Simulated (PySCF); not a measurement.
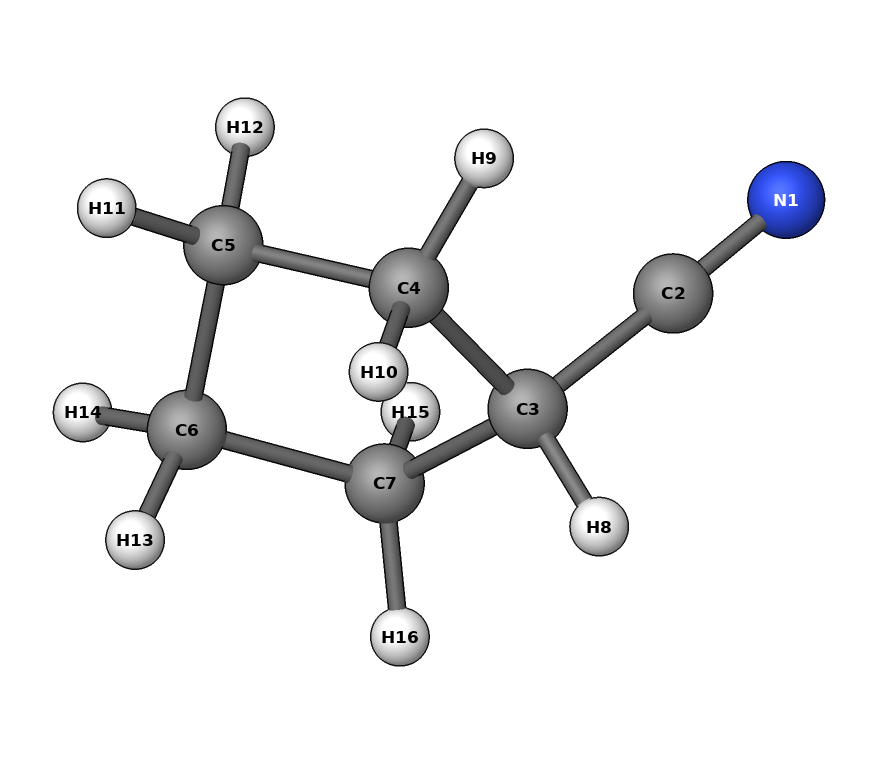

The questions are on Hirshfeld charges. The geometry was computed by an optimisation with GFN2-xTB. No frequency run is at hand to confirm it as a minimum. Level of theory: PBE0/pcSseg-1, gas phase (PySCF 2.14.0).

List the Hirshfeld charges.

```tsv
atom	value (e)
N1	−0.24
C2	0.08
C3	0.00
C4	−0.06
C5	−0.07
C6	−0.07
C7	−0.06
H8	0.06
H9	0.05
H10	0.04
H11	0.04
H12	0.04
H13	0.04
H14	0.05
H15	0.04
H16	0.05
```

Cost: the PBE0/pcSseg-1 NMR shielding run behind this (16 atoms in its input) took 19 s (wall time) on one thread (processor not recorded).
